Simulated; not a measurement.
# FGaH5N: two geometries relaxed, part 2 of 2

Are the two ends of the reaction (ligand exchange) separate minima, and which lies lower? Each is relaxed from a guess. Meant to form: Ga1–F7, H8–N2; to break: Ga1–N2, H8–F7. The start is a guess near the saddle point, from which both ends are pulled out.

RKS PBE-D4/def2-SVP. The steps go on from the part before.

## 4. A restrained relaxation towards end B

Springs on the bonds that form and break draw the guess towards this end; the thresholds are loose.

File input.yaml:

```yaml
crystal:
  periodic: [false, false, false]
  atoms:
    - { symbol: Ga, position_ang: [0.0, 0.0, 0.0] }
    - { symbol: "N", position_ang: [0.0, 0.0, 2.28] }
    - { symbol: H, position_ang: [-0.877, -0.2713, 2.81] }
    - { symbol: H, position_ang: [0.877, 0.2713, 2.81] }
    - { symbol: H, position_ang: [1.3596, 0.0, -0.785] }
    - { symbol: H, position_ang: [-1.3596, 0.0, -0.785] }
    - { symbol: F, position_ang: [-0.2501, 1.8814, 0.6306] }
    - { symbol: H, position_ang: [-0.1688, 1.2696, 1.7609] }
basis:
  gaussian: { orbitals: def2-SVP }
hamiltonian:
  xc: pbe
  dispersion: d4
relax:
  f_tol: 0.15
  max_steps: 25
  restrain:
    - { distance: [0, 6], at: 1.7, k: 30.0 }
    - { distance: [7, 1], at: 1.06, k: 30.0 }
    - { distance: [0, 1], at: 3.13, k: 30.0 }
    - { distance: [7, 6], at: 2.12, k: 30.0 }
```

Started as:

```console
dft run input.yaml --threads 2 --pin off --max-ram 3072MiB --backend cpu --events-out ev --progress --plain --runs-dir out
```

Standard output:

```text
Warning: RAYON_NUM_THREADS=2 ignored (pool sized by the plan → 2); use --threads N
The last accepted step is kept in <dir> (removed where the run ends without a failure and the disk answers)
Engine: dft, aarch64-unknown-linux-gnu
Functional definition: PBE
  parameter kappa = 0.804
  parameter beta = 0.06672455060314922
  exchange = pbe_x(kappa = kappa, mu = beta*pi^2/3)
  correlation = pbe_c(beta = beta)
965 factors; their error is unknown
mean field evaluation 1: about -56635.5777 eV, gradient 6.7e1 eV
mean field evaluation 2: about -56596.9527 eV, gradient 1.3e2 eV
mean field evaluation 4: about -56643.4499 eV, gradient 1.5e1 eV
mean field evaluation 8: about -56643.8215 eV, gradient 2.6e-1 eV
mean field evaluation 16: about -56643.7777 eV, gradient 5.4e-4 eV
mean field -56643.77771102 eV, -2081.6204363484 hartree, gradient 2.6e-5 eV, S^2 0.000000; 0 other end points of the search recorded, 0 dependent functions left out
the calculation of the forces begins
reference -56643.77775061 eV, -2081.6204378032 hartree; 26, 26 occupied and 59, 59 virtual orbitals, 965 factors
relax step   1: F+E_penalty+E_count = -56643.88892234 eV  Δ(F+E_penalty+E_count) = +0.000e0 eV  max|allowed force component| = 2.634e0 eV/Å  E_restraint = 24.12997627 eV  max|allowed force component, restraints' pulls added| = 2.572e1 eV/Å  Δτ_max = 0.0000 Å  (27 SCF iters, accepted)
  distance Ga 0 - F 6 = 2.0000 Å
  distance H 7 - N 1 = 1.3820 Å
  distance Ga 0 - N 1 = 2.2800 Å
  distance H 7 - F 6 = 1.2878 Å
these checks for a lower state are left out or cut short: starts, cluster_reference, orbital_swaps, neighbouring_geometries, increment
965 factors; their error is unknown
mean field -56643.95696504 eV, -2081.6270238124 hartree, gradient 1.0e-5 eV, S^2 0.000000; 0 other end points of the search recorded, 0 dependent functions left out
the calculation of the forces begins
reference -56643.95700519 eV, -2081.6270252879 hartree; 26, 26 occupied and 59, 59 virtual orbitals, 965 factors
relax step   2: F+E_penalty+E_count = -56644.06518734 eV  Δ(F+E_penalty+E_count) = -1.763e-1 eV  max|allowed force component| = 4.243e0 eV/Å  E_restraint = 9.75257927 eV  max|allowed force component, restraints' pulls added| = 1.720e1 eV/Å  Δτ_max = 0.1945 Å  (35 SCF iters, accepted)
  distance Ga 0 - F 6 = 1.9158 Å
  distance H 7 - N 1 = 1.2097 Å
  distance Ga 0 - N 1 = 2.5830 Å
  distance H 7 - F 6 = 1.5890 Å
these checks for a lower state are left out or cut short: starts, cluster_reference, orbital_swaps, neighbouring_geometries, increment
965 factors; their error is unknown
mean field evaluation 32: about -56644.2054 eV, gradient 2.7e-5 eV
mean field -56644.20538701 eV, -2081.6361531511 hartree, gradient 2.7e-5 eV, S^2 0.000000; 0 other end points of the search recorded, 0 dependent functions left out
the calculation of the forces begins
reference -56644.20542743 eV, -2081.6361546368 hartree; 26, 26 occupied and 59, 59 virtual orbitals, 965 factors
relax step   3: F+E_penalty+E_count = -56644.31047774 eV  Δ(F+E_penalty+E_count) = -2.453e-1 eV  max|allowed force component| = 3.295e0 eV/Å  E_restraint = 2.13006261 eV  max|allowed force component, restraints' pulls added| = 6.886e0 eV/Å  Δτ_max = 0.1948 Å  (34 SCF iters, accepted)
  distance Ga 0 - F 6 = 1.8124 Å
  distance H 7 - N 1 = 1.0408 Å
  distance Ga 0 - N 1 = 2.8303 Å
  distance H 7 - F 6 = 1.9220 Å
these checks for a lower state are left out or cut short: starts, cluster_reference, orbital_swaps, neighbouring_geometries, increment
965 factors; their error is unknown
mean field -56644.32101373 eV, -2081.6404023548 hartree, gradient 1.1e-5 eV, S^2 0.000000; 0 other end points of the search recorded, 0 dependent functions left out
the calculation of the forces begins
reference -56644.32105477 eV, -2081.6404038631 hartree; 26, 26 occupied and 59, 59 virtual orbitals, 965 factors
relax step   4: F+E_penalty+E_count = -56644.42169254 eV  Δ(F+E_penalty+E_count) = -1.112e-1 eV  max|allowed force component| = 2.299e0 eV/Å  E_restraint = 0.12459659 eV  max|allowed force component, restraints' pulls added| = 1.423e0 eV/Å  Δτ_max = 0.1947 Å  (28 SCF iters, accepted)
  distance Ga 0 - F 6 = 1.7457 Å
  distance H 7 - N 1 = 1.0350 Å
  distance Ga 0 - N 1 = 3.0566 Å
  distance H 7 - F 6 = 2.1055 Å
these checks for a lower state are left out or cut short: starts, cluster_reference, orbital_swaps, neighbouring_geometries, increment
965 factors; their error is unknown
mean field -56644.45510563 eV, -2081.6453301413 hartree, gradient 1.0e-5 eV, S^2 0.000000; 0 other end points of the search recorded, 0 dependent functions left out
the calculation of the forces begins
reference -56644.45514688 eV, -2081.6453316570 hartree; 26, 26 occupied and 59, 59 virtual orbitals, 965 factors
relax step   5: F+E_penalty+E_count = -56644.55502413 eV  Δ(F+E_penalty+E_count) = -1.333e-1 eV  max|allowed force component| = 2.202e0 eV/Å  E_restraint = 0.07976405 eV  max|allowed force component, restraints' pulls added| = 8.275e-1 eV/Å  Δτ_max = 0.1999 Å  (27 SCF iters, accepted)
  distance Ga 0 - F 6 = 1.7480 Å
  distance H 7 - N 1 = 1.0400 Å
  distance Ga 0 - N 1 = 3.0788 Å
  distance H 7 - F 6 = 2.1188 Å
these checks for a lower state are left out or cut short: starts, cluster_reference, orbital_swaps, neighbouring_geometries, increment
965 factors; their error is unknown
mean field -56644.61096634 eV, -2081.6510579166 hartree, gradient 2.4e-5 eV, S^2 0.000000; 0 other end points of the search recorded, 0 dependent functions left out
the calculation of the forces begins
reference -56644.61100865 eV, -2081.6510594716 hartree; 26, 26 occupied and 59, 59 virtual orbitals, 965 factors
relax step   6: F+E_penalty+E_count = -56644.70983888 eV  Δ(F+E_penalty+E_count) = -1.548e-1 eV  max|allowed force component| = 1.277e0 eV/Å  E_restraint = 0.04934324 eV  max|allowed force component, restraints' pulls added| = 3.041e-1 eV/Å  Δτ_max = 0.2000 Å  (32 SCF iters, accepted)
  distance Ga 0 - F 6 = 1.7475 Å
  distance H 7 - N 1 = 1.0412 Å
  distance Ga 0 - N 1 = 3.1040 Å
  distance H 7 - F 6 = 2.1221 Å
these checks for a lower state are left out or cut short: starts, cluster_reference, orbital_swaps, neighbouring_geometries, increment
965 factors; their error is unknown
mean field evaluation 64: about -56644.5806 eV, gradient 7.6e-6 eV
mean field -56644.58056892 eV, -2081.6499408319 hartree, gradient 7.6e-6 eV, S^2 0.000000; 0 other end points of the search recorded, 0 dependent functions left out
the calculation of the forces begins
reference -56644.58061155 eV, -2081.6499423989 hartree; 26, 26 occupied and 59, 59 virtual orbitals, 965 factors
relax step   7: F+E_penalty+E_count = -56644.67774534 eV  Δ(F+E_penalty+E_count) = +3.209e-2 eV  max|allowed force component| = 1.176e0 eV/Å  E_restraint = 0.04893268 eV  max|allowed force component, restraints' pulls added| = 9.114e-1 eV/Å  Δτ_max = 0.1950 Å  (27 SCF iters, rejected (line search))
  distance Ga 0 - F 6 = 1.7511 Å
  distance H 7 - N 1 = 1.0653 Å
  distance Ga 0 - N 1 = 3.1105 Å
  distance H 7 - F 6 = 2.1356 Å
these checks for a lower state are left out or cut short: starts, cluster_reference, orbital_swaps, neighbouring_geometries, increment
965 factors; their error is unknown
mean field -56644.62896949 eV, -2081.6517195202 hartree, gradient 5.1e-6 eV, S^2 0.000000; 0 other end points of the search recorded, 0 dependent functions left out
the calculation of the forces begins
reference -56644.62901182 eV, -2081.6517210758 hartree; 26, 26 occupied and 59, 59 virtual orbitals, 965 factors
relax step   8: F+E_penalty+E_count = -56644.72753815 eV  Δ(F+E_penalty+E_count) = -1.770e-2 eV  max|allowed force component| = 1.273e0 eV/Å  E_restraint = 0.04422050 eV  max|allowed force component, restraints' pulls added| = 1.725e-1 eV/Å  Δτ_max = 0.0975 Å  (27 SCF iters, accepted)
  distance Ga 0 - F 6 = 1.7458 Å
  distance H 7 - N 1 = 1.0433 Å
  distance Ga 0 - N 1 = 3.1061 Å
  distance H 7 - F 6 = 2.1220 Å
these checks for a lower state are left out or cut short: starts, cluster_reference, orbital_swaps, neighbouring_geometries, increment
965 factors; their error is unknown
mean field -56644.63215973 eV, -2081.6518367593 hartree, gradient 4.4e-6 eV, S^2 0.000000; 0 other end points of the search recorded, 0 dependent functions left out
the calculation of the forces begins
reference -56644.63220221 eV, -2081.6518383205 hartree; 26, 26 occupied and 59, 59 virtual orbitals, 965 factors
relax step   9: F+E_penalty+E_count = -56644.73014765 eV  Δ(F+E_penalty+E_count) = -2.610e-3 eV  max|allowed force component| = 1.231e0 eV/Å  E_restraint = 0.04009229 eV  max|allowed force component, restraints' pulls added| = 3.335e-1 eV/Å  Δτ_max = 0.0957 Å  (27 SCF iters, accepted)
  distance Ga 0 - F 6 = 1.7458 Å
  distance H 7 - N 1 = 1.0484 Å
  distance Ga 0 - N 1 = 3.1097 Å
  distance H 7 - F 6 = 2.1249 Å
these checks for a lower state are left out or cut short: starts, cluster_reference, orbital_swaps, neighbouring_geometries, increment
965 factors; their error is unknown
mean field -56644.63920320 eV, -2081.6520956022 hartree, gradient 2.4e-5 eV, S^2 0.000000; 0 other end points of the search recorded, 0 dependent functions left out
the calculation of the forces begins
reference -56644.63924560 eV, -2081.6520971602 hartree; 26, 26 occupied and 59, 59 virtual orbitals, 965 factors
relax step  10: F+E_penalty+E_count = -56644.73729837 eV  Δ(F+E_penalty+E_count) = -7.151e-3 eV  max|allowed force component| = 1.242e0 eV/Å  E_restraint = 0.04133486 eV  max|allowed force component, restraints' pulls added| = 1.328e-1 eV/Å  Δτ_max = 0.0589 Å  (27 SCF iters, accepted)
  distance Ga 0 - F 6 = 1.7453 Å
  distance H 7 - N 1 = 1.0429 Å
  distance Ga 0 - N 1 = 3.1105 Å
  distance H 7 - F 6 = 2.1256 Å
965 factors; their error is unknown
mean field evaluation 96: about -56644.6392 eV, gradient 1.5e-1 eV
mean field -56644.63920320 eV, -2081.6520956022 hartree, gradient 2.4e-5 eV, S^2 0.000000; 1 other end points of the search recorded, 0 dependent functions left out
the calculation of the forces begins
reference -56644.63924560 eV, -2081.6520971602 hartree; 26, 26 occupied and 59, 59 virtual orbitals, 965 factors
Total energy: -56644.73734076 eV, -2081.6557020910 hartree
Atom 0 at    -0.051053     0.391066    -0.576558 Å, force     0.135262    -1.241847    -0.050609 eV/Å
Atom 1 at    -0.026005     0.087537     2.518979 Å, force    -0.068043     0.484715    -0.819438 eV/Å
Atom 2 at    -0.816821    -0.137389     3.130127 Å, force    -0.094543    -0.030658     0.045892 eV/Å
Atom 3 at     0.819883     0.053596     3.095514 Å, force     0.109560    -0.016884     0.053343 eV/Å
Atom 4 at     1.431113     0.004704    -0.932226 Å, force    -0.007343     0.007482     0.005157 eV/Å
Atom 5 at    -1.431297    -0.241593    -0.981461 Å, force    -0.007465    -0.005399     0.006736 eV/Å
Atom 6 at    -0.200213     1.916743     0.257755 Å, force    -0.117406     1.222872     0.539555 eV/Å
Atom 7 at    -0.144505     1.076336     2.209371 Å, force     0.049978    -0.420281     0.219365 eV/Å
Dipole moment:     0.017841    -0.167152     0.315370 e Å
```

It took 14 s on 2 threads of Arm Neoverse V1, shared host; peak memory 0.11 GiB.

Relaxation path:

```tsv
step	energy from step 1 (eV)	largest force component (eV/Å)
1	0.0000	2.6336
2	-0.1763	4.2430
3	-0.4216	3.2949
4	-0.5328	2.2987
5	-0.6661	2.2022
6	-0.8209	1.2765
7x	-0.7888	1.1756
8	-0.8386	1.2731
9	-0.8412	1.2308
10	-0.8484	1.2418
```

Step 1 is the start. 1 step was tried and not accepted (7; marked x where the table lists them). Energies and forces in the table leave out the springs, which the log lists apart; the run stops on the force with the springs' pull added.

After: Bond lengths: N2–H3 1.024 Å, N2–H4 1.024 Å, Ga1–H5 1.572 Å, Ga1–H6 1.571 Å, Ga1–F7 1.745 Å, N2–H8 1.043 Å. Angles: H3–N2–H4 107.1°, H3–N2–H8 107.3°, H4–N2–H8 107.0°, H5–Ga1–H6 132.1°, H5–Ga1–F7 113.8°, H6–Ga1–F7 113.6°.

Pairs that crossed the distance rule for bonds on the way: came closer N2–H8; moved apart Ga1–N2.

## 5. End point B

It starts where the restrained run ended.

File input.yaml:

```yaml
crystal:
  periodic: [false, false, false]
  atoms:
    - { symbol: Ga, position_ang: [-0.051053, 0.391066, -0.576558] }
    - { symbol: "N", position_ang: [-0.026005, 0.087537, 2.518979] }
    - { symbol: H, position_ang: [-0.816821, -0.137389, 3.130127] }
    - { symbol: H, position_ang: [0.819883, 0.053596, 3.095514] }
    - { symbol: H, position_ang: [1.431113, 0.004704, -0.932226] }
    - { symbol: H, position_ang: [-1.431297, -0.241593, -0.981461] }
    - { symbol: F, position_ang: [-0.200213, 1.916743, 0.257755] }
    - { symbol: H, position_ang: [-0.144505, 1.076336, 2.209371] }
basis:
  gaussian: { orbitals: def2-SVP }
hamiltonian:
  xc: pbe
  dispersion: d4
relax:
  f_tol: 0.03
  max_steps: 50
```

Started as:

```console
dft run input.yaml --threads 2 --pin off --max-ram 3072MiB --backend cpu --events-out ev --progress --plain --runs-dir out
```

Standard output, cut to the lines that bear on the results:

```text
Warning: RAYON_NUM_THREADS=2 ignored (pool sized by the plan → 2); use --threads N
[...]
[... 1 set-up line as earlier in the session ...]
[...]
965 factors; their error is unknown
[...]
mean field -56644.63921785 eV, -2081.6520961405 hartree, gradient 6.9e-5 eV, S^2 0.000000; 0 other end points of the search recorded, 0 dependent functions left out
[...]
reference -56644.63926092 eV, -2081.6520977234 hartree; 26, 26 occupied and 59, 59 virtual orbitals, 965 factors
relax step   1: F+E_penalty+E_count = -56644.73731301 eV  Δ(F+E_penalty+E_count) = +0.000e0 eV  max|allowed force component| = 1.242e0 eV/Å  Δτ_max = 0.0000 Å  (26 SCF iters, accepted)
[...]
relax step   3: F+E_penalty+E_count = -56645.21035137 eV  Δ(F+E_penalty+E_count) = -2.572e-1 eV  max|allowed force component| = 5.747e-1 eV/Å  Δτ_max = 0.1963 Å  (28 SCF iters, accepted)
[...]
reference -56645.38548030 eV, -2081.6795207797 hartree; 26, 26 occupied and 59, 59 virtual orbitals, 965 factors
Total energy: -56645.49941093 eV, -2081.6837076531 hartree
Atom 0 at    -0.044865     0.351561    -0.043052 Å, force     0.000272    -0.001586    -0.006686 eV/Å
Atom 1 at    -0.038007     0.216488     2.103152 Å, force     0.000964     0.005093    -0.006215 eV/Å
Atom 2 at    -0.827725    -0.274367     2.541378 Å, force    -0.000599    -0.000990     0.002686 eV/Å
Atom 3 at     0.833740    -0.102546     2.544684 Å, force    -0.000057    -0.002476     0.002646 eV/Å
Atom 4 at     1.425903    -0.068460    -0.444576 Å, force    -0.001481     0.001328     0.002675 eV/Å
Atom 5 at    -1.403422    -0.345800    -0.453780 Å, force     0.001126     0.000555     0.003068 eV/Å
Atom 6 at    -0.221955     2.144879     0.194825 Å, force     0.000122     0.000000     0.000480 eV/Å
Atom 7 at    -0.142567     1.229244     2.278871 Å, force    -0.000348    -0.001926     0.001345 eV/Å
Dipole moment:     0.043078    -0.465881     0.984800 e Å
```

It took 12 s on 2 threads of Arm Neoverse V1, shared host; peak memory 0.1 GiB.

Relaxation path:

```tsv
step	energy from step 1 (eV)	largest force component (eV/Å)
1	0.0000	1.2421
2	-0.2158	0.5904
3	-0.4730	0.5747
4	-0.6851	1.0390
5	-0.7427	0.4650
6	-0.7568	0.1255
7	-0.7614	0.0676
8	-0.7619	0.0348
9	-0.7621	0.0067
```

Step 1 is the start.

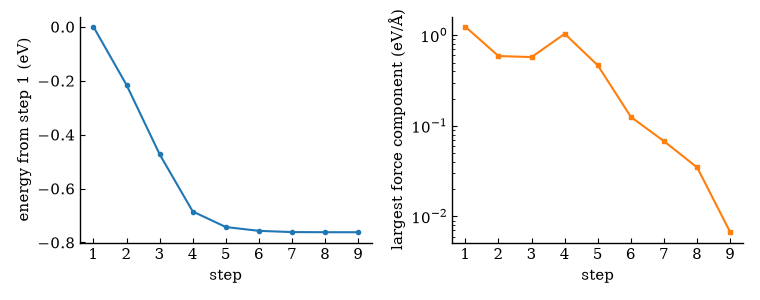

Energy and largest force along the relaxation.

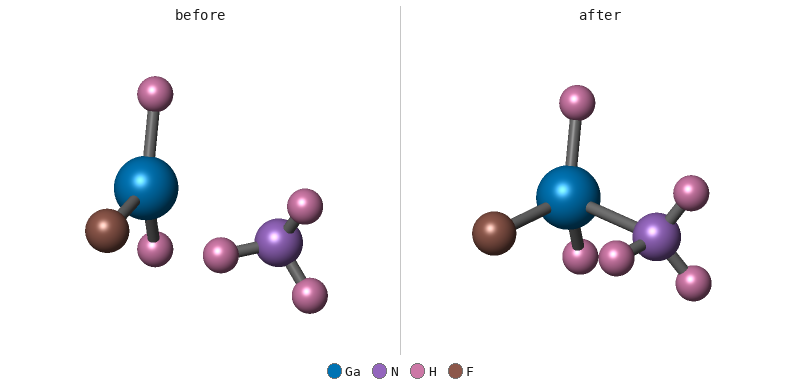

Before and after, at one scale.

After: Bond lengths: Ga1–N2 2.150 Å, N2–H3 1.028 Å, N2–H4 1.028 Å, Ga1–H5 1.581 Å, Ga1–H6 1.581 Å, Ga1–F7 1.818 Å, N2–H8 1.033 Å. Angles: Ga1–N2–H3 116.9°, Ga1–N2–H4 116.8°, Ga1–N2–H8 96.2°, H3–N2–H4 108.7°, H3–N2–H8 108.5°, H4–N2–H8 108.5°, N2–Ga1–H5 103.5°, N2–Ga1–H6 103.5°, N2–Ga1–F7 86.1°, H5–Ga1–H6 128.0°, H5–Ga1–F7 112.7°, H6–Ga1–F7 112.7°.

Pairs that crossed the distance rule for bonds on the way: came closer Ga1–N2.

## 6. Outcome

The summary covers parts 1 to 2.

| quantity | value |
| --- | --- |
| end A | 12 moves, 1.364 eV lower |
| end B | 8 moves, 0.762 eV lower |
| largest difference between the ends | 0.01 Å |
| end B relative to end A | -0.000 eV |

In words: Both starts fell into the same minimum (no atom differs by more than 0.01 Å), so from this start no second minimum was found and no band was run; another arrangement could still be one.
